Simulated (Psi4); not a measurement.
## Single-point calculation, with input and output: ZnF$_{2}$

System: ZnF$_{2}$, SMILES [F][Zn][F].
Method: B3LYP/6-31G*, RKS (Psi4 1.11).

The geometry comes from this level: GFN1-xTB.

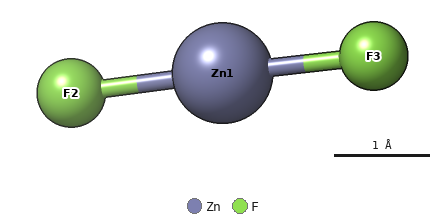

Fig. 1: The structure as given in the input (ball-and-stick view, seen at a tilt; atoms are numbered from 1 in the order of the input). Sticks mark near contacts. Bond lengths as drawn: F–Zn 1.66 Å.

### Input (calc.py)
```python
import psi4

psi4.set_memory('1600 MB')
psi4.set_num_threads(1)
psi4.core.set_output_file('f2zn.out', False)

with open('f2zn.xyz') as f:
    atoms = ''.join(f.readlines()[2:])
molecule = psi4.geometry('0 1\n' + atoms + 'symmetry c1\nno_reorient\nno_com')

psi4.set_options({
    'puream': False,
    'e_convergence': 1e-09,
    'd_convergence': 1e-08,
    'scf_type': 'pk',
    'dft_radial_points': 99,
    'dft_spherical_points': 590,
})

E, wfn = psi4.energy('b3lyp/6-31G*', molecule=molecule, return_wfn=True)
print(f'b3lyp/6-31G* energy: {E:.10f} Eh')
for k, v in sorted(psi4.core.scalar_variables().items()):
    print(f'{k:45s} {v:18.10f}')
```

### File f2zn.xyz
```
3
F2Zn
Zn    -0.009230    -0.005300    -0.000580
F     -0.012290    -0.018300     1.657000
F      0.021520     0.023590    -1.656420
```

Hardware: 1 thread of Intel Xeon @ 2.90GHz (Ice Lake), 64 GiB of memory available, shared host.

Launch command:
```bash
python calc.py
```

### The program's output
```
=> Loading Basis Set <=

    Name: 6-31G*
    Role: ORBITAL
    Keyword: BASIS

         ---------------------------------------------------------
                                   SCF
                              RKS Reference
                        1 Threads,   1525 MiB Core
         ---------------------------------------------------------

  ==> Geometry <==

    Molecular point group: c1
    Full point group: C1

    Geometry (in Angstrom), charge = 0, multiplicity = 1:

       Center              X                  Y                   Z               Mass
    ------------   -----------------  -----------------  -----------------  -----------------
         ZN          -0.009230000000    -0.005300000000    -0.000580000000    63.929142010000
         F           -0.012290000000    -0.018300000000     1.657000000000    18.998403162730
         F            0.021520000000     0.023590000000    -1.656420000000    18.998403162730

  Running in c1 symmetry.

  Rotational constants: A =   2023.96971  B =      0.16160  C =      0.16159 [cm^-1]
  Rotational constants: A = 60677085.52826  B =   4844.65042  C =   4844.26364 [MHz]
  Nuclear repulsion =  185.387666656451131

  Charge       = 0
  Multiplicity = 1
  Electrons    = 48
  Nalpha       = 24
  Nbeta        = 24

  ==> Algorithm <==

  SCF Algorithm Type is PK.
  DIIS enabled.
  MOM disabled.
  Fractional occupation disabled.
  Guess Type is SAD.
  Energy threshold   = 1.00e-09
  Density threshold  = 1.00e-08
  Integral threshold = 1.00e-12

  ==> Primary Basis <==

  Basis Set: 6-31G*
    Blend: 6-31G*
    Number of shells: 24
    Number of basis functions: 69
    Number of Cartesian functions: 69
    Spherical Harmonics?: false
    Max angular momentum: 3

  ==> DFT Potential <==

   => LibXC <=

    Version 7.1.2

   => Composite Functional: B3LYP <=

    B3LYP Hyb-GGA Exchange-Correlation Functional

    Deriv               =              1
    GGA                 =           TRUE
    Meta                =          FALSE

    Exchange Hybrid     =           TRUE
    MP2 Hybrid          =          FALSE

   => Exchange Functionals <=

    0.0800   Slater exchange
    0.7200         Becke 88

   => Exact (HF) Exchange <=

    0.2000               HF

   => Correlation Functionals <=

    0.1900   Vosko, Wilk & Nusair (VWN5_RPA)
    0.8100   Lee, Yang & Parr

   => LibXC Density Thresholds  <==

    XC_HYB_GGA_XC_B3LYP:  1.00E-15

   => Molecular Quadrature <=

    Radial Scheme          =       TREUTLER
    Pruning Scheme         =           NONE
    Nuclear Scheme         =       TREUTLER

    Blocking Scheme        =         OCTREE
    BS radius alpha        =              1
    Pruning alpha          =              1
    Radial Points          =             99
    Spherical Points       =            590
    Total Points           =         168507
    Total Blocks           =           1320
    Max Points             =            256
    Max Functions          =             68
    Weights Tolerance      =       1.00E-15

  ==> Integral Setup <==

  Using in-core PK algorithm.
   Calculation information:
      Number of atoms:                   3
      Number of AO shells:              24
      Number of primitives:             73
      Number of atomic orbitals:        69
      Number of basis functions:        69

      Integral cutoff                 1.00e-12
      Number of threads:                 1

  Performing in-core PK
  Using 5834640 doubles for integral storage.
  We computed 40729 shell quartets total.
  Whereas there are 45150 unique shell quartets.

  ==> DiskJK: Disk-Based J/K Matrices <==

    J tasked:                  Yes
    K tasked:                  Yes
    wK tasked:                  No
    Memory [MiB]:              875
    Schwarz Cutoff:          1E-12

  Cached 100.0% of DFT collocation blocks in 0.262 [GiB].

  Minimum eigenvalue in the overlap matrix is 1.0821124424E-03.
  Reciprocal condition number of the overlap matrix is 2.3368433889E-04.
    Using symmetric orthogonalization.

  ==> Pre-Iterations <==

  SCF Guess: Superposition of Atomic Densities via on-the-fly atomic UHF (no occupation information).

   -------------------------
    Irrep   Nso     Nmo
   -------------------------
     A         69      69
   -------------------------
    Total      69      69
   -------------------------

  ==> Iterations <==

                        Total Energy        Delta E     RMS |[F,P]|

   @RKS iter SAD: -1975.84398644175076   -1.97584e+03   0.00000e+00
   @RKS iter   1: -1976.76199812743789   -9.18012e-01   4.66305e-02 DIIS/ADIIS
   @RKS iter   2: -1936.94115135760694    3.98208e+01   1.15519e-01 ADIIS
   @RKS iter   3: -1977.39155461596624   -4.04504e+01   4.36134e-02 DIIS/ADIIS
   @RKS iter   4: -1978.84576063781765   -1.45421e+00   2.96922e-03 DIIS/ADIIS
   @RKS iter   5: -1978.85217522097150   -6.41458e-03   7.04257e-04 DIIS/ADIIS
   @RKS iter   6: -1978.85271882204643   -5.43601e-04   3.29851e-04 DIIS/ADIIS
   @RKS iter   7: -1978.85288637248732   -1.67550e-04   6.34252e-05 DIIS
   @RKS iter   8: -1978.85288949013602   -3.11765e-06   5.12359e-06 DIIS
   @RKS iter   9: -1978.85288950319409   -1.30581e-08   2.85775e-06 DIIS
   @RKS iter  10: -1978.85288951576013   -1.25660e-08   1.54054e-07 DIIS
   @RKS iter  11: -1978.85288951578764   -2.75122e-11   2.72619e-08 DIIS
   @RKS iter  12: -1978.85288951578900   -1.36424e-12   4.20327e-09 DIIS
  Energy and wave function converged.

  ==> Post-Iterations <==

   Electrons on quadrature grid:
      Ntotal   =   47.9999994128 ; deviation = -5.872e-07

    Orbital Energies [Eh]
    ---------------------

    Doubly Occupied:

       1A   -347.295221     2A    -42.265201     3A    -37.249033
       4A    -37.249032     5A    -37.248414     6A    -24.646931
       7A    -24.646745     8A     -4.845504     9A     -3.236590
      10A     -3.236014    11A     -3.236012    12A     -1.124203
      13A     -1.110509    14A     -0.536858    15A     -0.513900
      16A     -0.513889    17A     -0.491734    18A     -0.491734
      19A     -0.401760    20A     -0.381787    21A     -0.381719
      22A     -0.377047    23A     -0.340931    24A     -0.340926

    Virtual:

      25A     -0.048523    26A      0.004058    27A      0.004104
      28A      0.076855    29A      0.177368    30A      0.191499
      31A      0.191664    32A      0.419469    33A      1.100351
      34A      1.154687    35A      1.162418    36A      1.162455
      37A      1.181461    38A      1.283959    39A      1.283971
      40A      1.285019    41A      1.298462    42A      1.298469
      43A      1.484038    44A      1.638036    45A      1.638129
      46A      1.727770    47A      1.727840    48A      1.808917
      49A      1.808917    50A      1.827659    51A      1.827659
      52A      1.929565    53A      1.960563    54A      2.062736
      55A      2.062736    56A      2.300059    57A      2.300059
      58A      2.388782    59A      2.388786    60A      2.429791
      61A      2.544311    62A      2.545293    63A      2.944603
      64A      2.944802    65A      3.596918    66A      3.626441
      67A      3.735170    68A      4.440309    69A     47.279396

    Final Occupation by Irrep:
              A
    DOCC [    24 ]
    NA   [    24 ]
    NB   [    24 ]

  @RKS Final Energy: -1978.85288951578900

   => Energetics <=

    Nuclear Repulsion Energy =            185.3876666564511311
    One-Electron Energy =               -3131.6536432729276385
    Two-Electron Energy =                1041.7390425175401560
    DFT Exchange-Correlation Energy =     -74.3259554168525511
    Empirical Dispersion Energy =           0.0000000000000000
    VV10 Nonlocal Energy =                  0.0000000000000000
    Total Energy =                      -1978.8528895157890020

Computation Completed

Properties will be evaluated at   0.000000,   0.000000,   0.000000 [a0]

Properties computed using the SCF density matrix

 Multipole Moments:

 ------------------------------------------------------------------------------------
     Multipole            Electronic (a.u.)      Nuclear  (a.u.)        Total (a.u.)
 ------------------------------------------------------------------------------------

 L = 1.  Multiply by 2.5417464519 to convert [e a0] to [Debye]
 Dipole X            :          0.3434693           -0.3662856           -0.0228164
 Dipole Y            :          0.1974078           -0.2104966           -0.0130888
 Dipole Z            :          0.0209290           -0.0230169           -0.0020879
 Magnitude           :                                                    0.0263868

 ------------------------------------------------------------------------------------

	total time  =          5 seconds =       0.08 minutes
```

### Standard output
```
b3lyp/6-31G* energy: -1978.8528895158 Eh
CURRENT ENERGY                                  -1978.8528895158
CURRENT REFERENCE ENERGY                        -1978.8528895158
DD SOLVATION ENERGY                                 0.0000000000
DFT FUNCTIONAL TOTAL ENERGY                     -1978.8528895158
DFT TOTAL ENERGY                                -1978.8528895158
DFT VV10 ENERGY                                     0.0000000000
DFT XC ENERGY                                     -74.3259554169
GRID ELECTRONS ALPHA                               23.9999997064
GRID ELECTRONS BETA                                23.9999997064
GRID ELECTRONS TOTAL                               47.9999994128
NUCLEAR REPULSION ENERGY                          185.3876666565
ONE-ELECTRON ENERGY                             -3131.6536432729
PCM POLARIZATION ENERGY                             0.0000000000
PE ENERGY                                           0.0000000000
SCF ITERATION ENERGY                            -1978.8528895158
SCF ITERATIONS                                     12.0000000000
SCF TOTAL ENERGY                                -1978.8528895158
TWO-ELECTRON ENERGY                              1041.7390425175
XC GRID RADIAL POINTS                              99.0000000000
XC GRID SPHERICAL POINTS                          590.0000000000
XC GRID TOTAL POINTS                           168507.0000000000
```

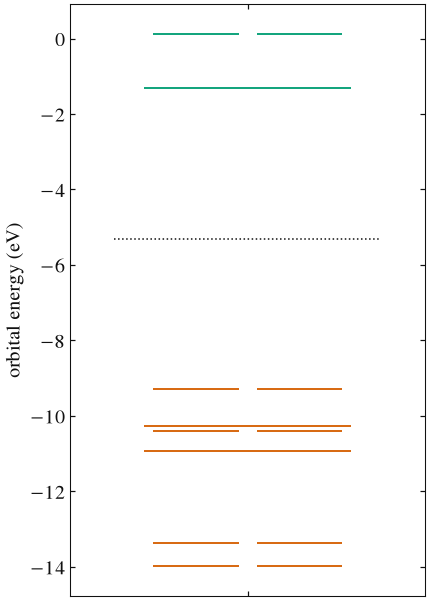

Fig. 2: Orbital energies near the frontier; the dotted line parts filled from empty levels, and levels within 0.02 eV of each other stand side by side. Highest filled −9.28 eV, lowest empty −1.32 eV, 7.96 eV apart.

### Results in brief

| quantity | value |
| --- | --- |
| outcome | converged |
| total energy | −1978.852890 hartree |
| basis functions | 69 |
| HOMO | −9.28 eV |
| LUMO | −1.32 eV |
| dipole moment | 0.07 D |
| wall time | 6 s |
| peak memory | 0.54 GiB |
